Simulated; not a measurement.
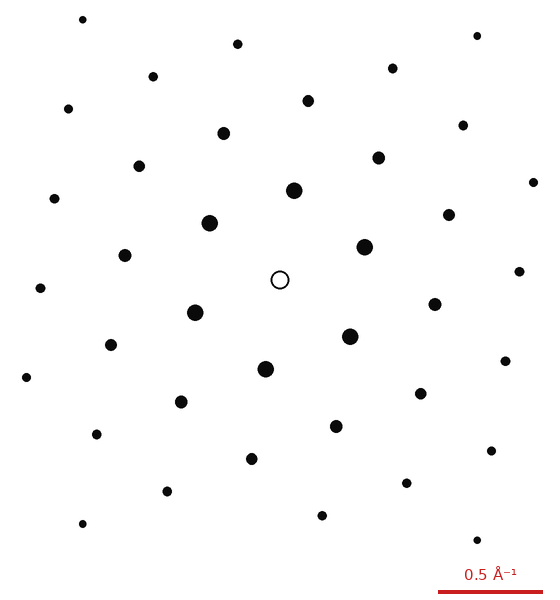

Simulated selected-area electron diffraction pattern (200 kV, kinematic approximation, thin crystal, B = 0.5 Å² for all atoms).

Phase: Au, space group Im-3m (No. 229), a = 3.24 Å. Structure: the input geometry of an electronic-structure calculation (not necessarily at equilibrium); the starting structure was generated, so it need not be a known form of this composition.

Question: Which low-index zone axis gives this pattern?

Answer: The spots form a hexagonal net with both shortest vectors at d = 2.29 Å, 60.0° apart. They index as -1 1 0 and -1 0 1, so the zone axis is [111] (or an equivalent direction of <111>).

Question: List the strongest reflections.

Answer: Strongest reflections with d > 0.80 Å, one of each family (|F|² from tabulated Gaussian fits of the electron scattering factors, times a small damping for the curvature of the Ewald sphere):

```tsv
hkl	d (Å)	I (strongest = 100)
1 0 -1	2.290	100
2 -1 -1	1.322	36
2 0 -2	1.145	25
3 -1 -2	0.865	11
```

Timing: the PBE single point behind this took 1.4 s of wall time on 4 threads (processor not recorded). The program was a development build.
